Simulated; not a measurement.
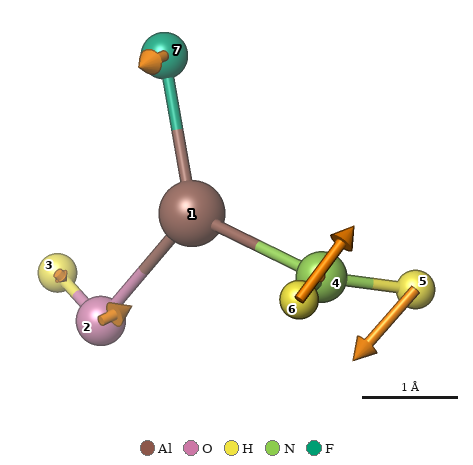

This is a relaxation of AlNH3OF. The starting structure is drawn; orange arrows show the displacements, at their true length. The two geometries are superimposed by the best rigid fit.

Style: ball-and-stick. Shown from a free direction.

The run prepares the start of a later molecular dynamics calculation, from a guessed geometry.

The calculation used RKS B3LYP-D4/def2-SVP.

Input
```yaml
crystal:
  periodic: [false, false, false]
  atoms:
    - { symbol: Al, position_ang: [0.0, 0.0, 0.0] }
    - { symbol: O, position_ang: [0.0, 0.0, 1.78] }
    - { symbol: H, position_ang: [-0.9095, -0.2814, 2.1171] }
    - { symbol: "N", position_ang: [1.6627, 0.0, -0.96] }
    - { symbol: H, position_ang: [2.1293, -0.9179, -1.2118] }
    - { symbol: H, position_ang: [2.1141, 0.9179, -1.2382] }
    - { symbol: F, position_ang: [-1.4635, 0.0, -0.845] }
basis:
  gaussian: { orbitals: def2-SVP }
hamiltonian:
  xc: b3lyp
  dispersion: d4
relax:
  f_tol: 0.02
  max_steps: 40
```

Run as
```bash
dft run input.yaml --threads 1 --pin off --max-ram 2048MiB --backend cpu --events-out ev --progress --plain --runs-dir out
```

Atoms of which element are displaced furthest, and by how much?

Answer. Hydrogen: up to 1.03 Å, against 0.51 Å for fluorine.

What happened in the run?

Answer. The largest moves after the best rigid fit, 1.03 Å, are those of H5 and H6. Largest moves by element: H 1.03 Å, F 0.51 Å, O 0.42 Å, N 0.12 Å, Al 0.06 Å. Near-neighbour distances that change, for instance: Al1–N4 1.920 → 1.757 Å, Al1–O2 1.780 → 1.695 Å, O2–H3 1.010 → 0.960 Å, N4–H5 1.060 → 1.014 Å. Bond angles that change, for instance: Al1–O2–H3 109.5° → 125.9°, H5–N4–H6 120.0° → 110.6°, Al1–N4–H6 120.0° → 125.0°. Among other motions, groups turn about Al1–N4 by about 90°. After 11 accepted moves (12 points after the start) the energy has fallen by 19.8 kcal/mol. The largest force component goes from 2.1 to 0.00089 eV/Å. The line search rejected the trial step at point 10 of the run, counted from 0.

Run time: the B3LYP-D4/def2-SVP relaxation behind this (7 atoms in its input) took 37 s of wall time on one thread of Arm Neoverse V1, with a peak memory of 0.16 GiB. The host was shared, so the time is rough. The program was a development build.
